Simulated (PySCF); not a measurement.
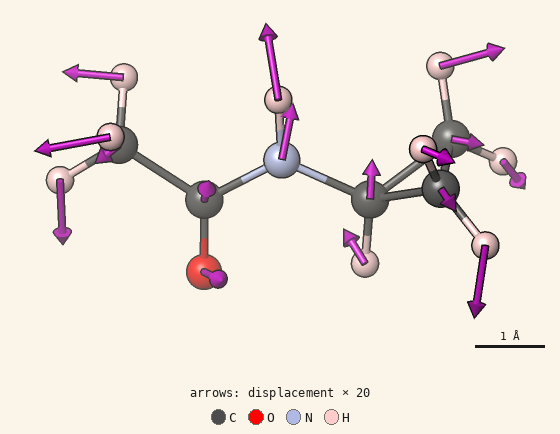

A relaxation of C$_{5}$H$_{9}$NO. The starting structure is drawn; purple arrows show the displacements, 20 times their true length. The two geometries are superimposed by the best rigid fit.

Style: ball-and-stick. Shown at a tilt.

The start comes from GFN2-xTB.

These are results of PBE0-D3(BJ)/def2-SVP geometry optimisation, gas phase (PySCF), not measurements. 

What did the optimiser do to the structure, and how much energy did it gain?

Answer. After 6 geometry steps the energy has fallen by 0.035 eV. Largest force component: 0.5 eV/Å at the start, 0.0092 eV/Å at the end. The atom that moves furthest after the best rigid fit is an H atom (0.062 Å). By element the largest moves are H 0.062 Å, O 0.056 Å, N 0.043 Å, C 0.030 Å. Among the contacts that change: C–H 1.080 → 1.094 Å, C–N 1.356 → 1.365 Å. The run took of the order of 60 core-seconds on a shared host.
